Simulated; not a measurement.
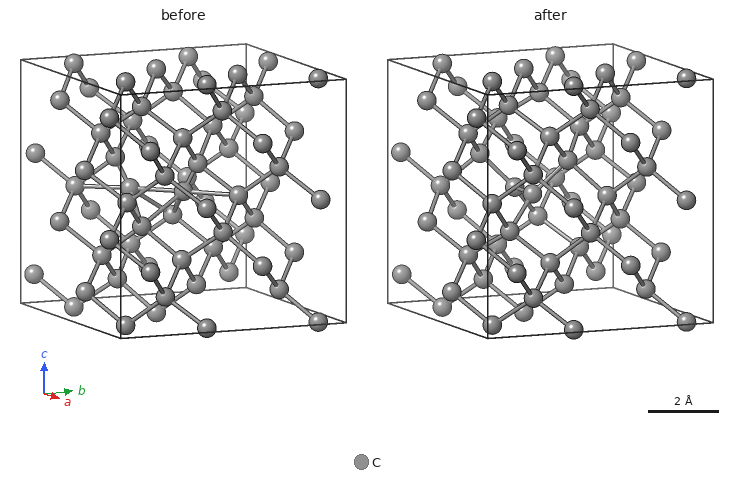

The structure of a defect cell of composition C65 (cell charge +1) before (left) and after (right) a relaxation, at one scale.

The picture is a ball-and-stick view of the cell of the calculation (origin shifted), seen slightly off an axis.

Theory: DFT, PBEsol, PAW, plane waves. Set-up: plane-wave cutoff 420 eV; k-point mesh 1 × 1 × 1; mesh shifted by (0.25, 0.25, 0.25); collinear spin; atoms relaxed in a fixed cell; force threshold 0.03 eV/Å; at most 80 steps.

> Summarise the run.

The largest move is that of a C atom, 0.59 Å along −b. The cell doesn't change. Near-neighbour distances that change, for instance: C–C 1.673 → 2.171 Å, C–C 1.686 → 2.180 Å, C–C 0.949 → 1.417 Å, C–C 1.741 → 2.183 Å. Bond angles that change, for instance: C–C–C 61.6° → 108.3°, C–C–C 63.5° → 109.1°, C–C–C 123.0° → 99.4°. Over 10 geometry steps the energy falls by 25.555 eV per cell of the calculation. Largest force component: 64 eV/Å at the start, 0.019 eV/Å at the end. The program noted that the starting moments weren't kept.

Limits of the set-up: the periodic images lie only 7.1 Å apart, so the values are limited by the cell's size; the cell is charged, on a uniform background, and energies carry no finite-size correction.

The PBEsol relaxation behind this (65 atoms in its input) took 67 s of wall time on 7 threads of Arm Neoverse V2. The host was shared with other jobs. The program was a development build.
